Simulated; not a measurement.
**A series of single points on TaO2**

System: TaO2 (slab, 3 atoms in the cell).
Method: DFT PBE+D3(BJ), scalar-relativistic, plane waves, PAW, PAW set soft_1, no spin polarisation.

The 6 runs differ only in the geometry, by a strain of the cell at fixed fractional positions. Against run 4, the strain is εxx = η and εyy = η.

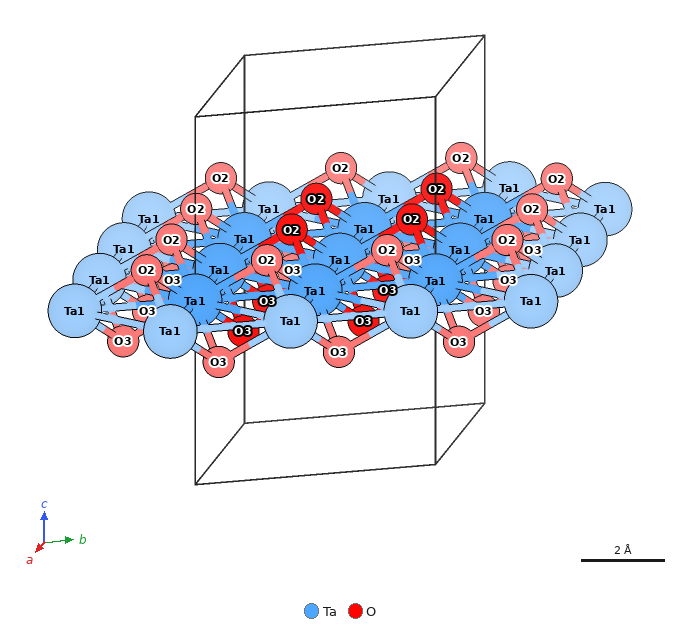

Figure 1. The structure of run 4 (ball-and-stick view of the 2 × 2 repeat of the cell, with the vacuum cut short, seen slightly off an axis; neighbours outside the cell are drawn fainter; atoms are numbered from 1 in the order of the input). An atom can appear more than once, as a periodic image.

## Input of run 4
```yaml
crystal:
  lattice:
    - [3.079, 0.0, 0.0]
    - [-1.5395, 2.6664922183, 0.0]
    - [0.0, 0.0, 32.0]
  atoms:
    - { symbol: Ta, position: [0.0, 0.0, 0.5] }
    - { symbol: O, position: [0.3333333333, 0.6666666667, 0.5344375] }
    - { symbol: O, position: [0.6666666667, 0.3333333333, 0.4655625] }
  periodic: [true, true, false]
basis:
  ecutwfc: 420
kpoints:
  mp_grid: { grid: [15, 15, 1] }
hamiltonian:
  xc: pbe
  pseudopotentials: { kind: paw, paw: { folder: soft_1 } }
  dispersion: d3bj
scf:
  occupations: { method: gaussian, width: 0.1 }
output:
  forces: true
  stress: true
  eigenvalues: true
```

Command:
```bash
dft run input.yaml --threads 1 --pin off --max-ram 3072MiB --backend cpu --events-out ev --progress --plain --runs-dir out
```

Lattice vectors (Å) and fractional positions of run 4:
```
   3.079000    0.000000    0.000000
  -1.539500    2.666492    0.000000
   0.000000    0.000000   32.000000
Ta  0.000000  0.000000  0.500000
O   0.333333  0.666667  0.534438
O   0.666667  0.333333  0.465562
```

Run 5 differs from it as follows:
```diff
-    - [3.079, 0.0, 0.0]
-    - [-1.5395, 2.6664922183, 0.0]
+    - [3.129, 0.0, 0.0]
+    - [-1.5645, 2.7097934885, 0.0]
```

## Results, with one run withheld

```csv
run,strain parameter η (%),"free energy per atom, from the lowest run given (meV)"
1,−6.5606,166.67
2,−4.9367,75.48
3,−3.2803,19.23
4,0.0000,0.00
5,1.6239,?
6,3.2803,78.97
```

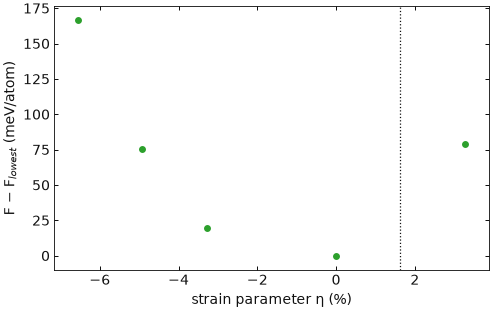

Figure 2. Free energy per atom of the runs given; the dotted line marks run 5.

Estimate the energy of run 5 from the others.

A cubic polynomial in the coordinate, fitted to the 5 runs given, misses them by at most 0.14 meV per atom. With x = η + 2.2995, it reads F = 1.3211 − 12.547 x + 5.546 x² − 0.14403 x³ (meV per atom). At run 5 it gives 28.77 meV per atom, and the run itself gives 28.41. The fit has its minimum at η = −1.1135 %.

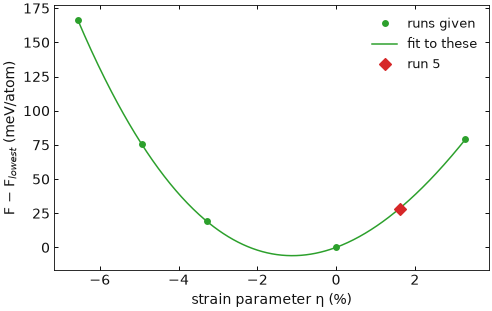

Figure 3. The fit and the withheld run.

## Output, shortened to warnings, some set-up lines, iterations and results (run 5)
```
Basis set: ecut = 420 eV, 5279 PW (Γ), exchange–correlation on 48×48×432 points (8 copies of the dense FFT grid, shifted against one another)
Symmetry: 12 space group operations
k-points: 27 of 225
Initial density: superposition of atomic densities (neutral atoms: chi_scale 0, normalization atom)
[...]
SCF iter   1: F=—  HF=-11073.754200 eV  |F-HF|=—  |Δ(HF+E_count)|=         —  Δρ=6.67e-2  dr2=1.35e1  ethr=3.10e-3  ⟨swp⟩=11.1  Hψ=3695  notcnv=0
SCF iter   2: F=—  HF=-11070.798485 eV  |F-HF|=—  |Δ(HF+E_count)|=    2.96e0  Δρ=3.12e-2  dr2=1.54e0  ethr=3.10e-3  ⟨swp⟩=5.7  Hψ=1829  notcnv=0  defer=5
SCF iter   3: F=—  HF=-11070.460925 eV  |F-HF|=—  |Δ(HF+E_count)|=   3.38e-1  Δρ=1.08e-2  dr2=3.33e-1  ethr=3.10e-3  ⟨swp⟩=4.0  Hψ=1252  notcnv=0  defer=4
SCF iter   4: F=—  HF=-11070.402392 eV  |F-HF|=—  |Δ(HF+E_count)|=   5.85e-2  Δρ=3.11e-3  dr2=2.79e-2  ethr=1.33e-3  ⟨swp⟩=3.7  Hψ=1021  notcnv=0  defer=4
SCF iter   5: F=—  HF=-11070.400436 eV  |F-HF|=—  |Δ(HF+E_count)|=   1.96e-3  Δρ=3.55e-4  dr2=1.57e-4  ethr=1.12e-4  ⟨swp⟩=3.6  Hψ=1057  notcnv=0  defer=4
SCF iter   6: F=—  HF=-11070.400747 eV  |F-HF|=—  |Δ(HF+E_count)|=   3.12e-4  Δρ=8.91e-5  dr2=2.66e-5  ethr=6.29e-7  ⟨swp⟩=3.5  Hψ=1055  notcnv=0  defer=4
SCF iter   7: F=—  HF=-11070.400763 eV  |F-HF|=—  |Δ(HF+E_count)|=   1.60e-5  Δρ=1.59e-5  dr2=6.74e-7  ethr=1.06e-7  ⟨swp⟩=3.5  Hψ=1002  notcnv=0  defer=4
SCF iter   8: F=-11070.400765 eV  HF=-11070.400765 eV  |F-HF|=3.14e-8  |Δ(HF+E_count)|=   1.62e-6  Δρ=3.94e-6  dr2=5.31e-8  ethr=4.00e-10  ⟨swp⟩=16.3  Hψ=3702  notcnv=0
SCF 1 converged in 8 iterations: F = -11070.400765 eV  dr2 = 5.31e-8
SCF converged after 8 iterations
Free energy (F): -11070.400765 eV
Harris-Foulkes:  -11070.400765 eV  (|F-HF|=3.14e-8)
Internal energy: -11070.386086 eV  (E = F + TS)
E sigma→0 (E₀):  -11070.393426 eV
Entropy (-TS):   -0.014679 eV (-4.893 meV/atom)
Fermi energy:    -4.984532 eV
--- Per-component energies (eV) ---
  E_band       = -635.172071
  E_kinetic    = 722.794245
  E_local      = -47762.324869  (includes V_loc(G=0)·N_el)
  E_nonlocal   = 93.739387
  E_hartree    = 23456.023374
  E_xc         = -462.023564
  E_vxc        = -413.108970  (∫ρ·V_xc dr)
  E_paw        = -8629.071994  (= ΣΔE_a)
  E_vpaw       = -188.329580  (= ΣTr[D̂ρ^β])
  E_aug_tail   = 0.001537  (compensation charges beyond the density's cutoff)
  E_ewald      = 21510.857504
  E_disp       = -0.381707  (pairwise vdW)
  E_smearing   = -0.014679  (= −TS)
  E_closure    = -0.000000  (closes the sum)
  Σ components = -11070.400765   (vs F -11070.400765, Δ=0.00e0)
--- Forces (eV/Å), atoms counted from 1 ---
  atom   1  Ta     0.00000000     0.00000000     0.00000000
  atom   2  O     -0.00000000     0.00000000    -0.55454387
  atom   3  O      0.00000000    -0.00000000     0.55454387
  max |Σ_I F_I| component: 1.85e-17 eV/Å
--- 2D stress c σ (N/m, compression-positive) ---
       -6.982610       0.000000       0.000000
        0.000000      -6.982610       0.000000
        0.000000       0.000000       0.000000
  P = ½ c Tr σ = -6.9826 N/m
```

Notes: Spin–orbit coupling is left out, which matters for Ta. The cell holds an odd number of electrons but the run has no spin polarisation, so a band is left half filled.

Timing: 6 timed runs behind this (PBE+D3(BJ) single point; inputs of 3 atoms) needed 5 to 6.2 s of wall time each (median 5.5 s), on one thread of Intel Xeon Platinum 8488C (Sapphire Rapids). The hosts were shared, so the times are rough. The program was a development build.
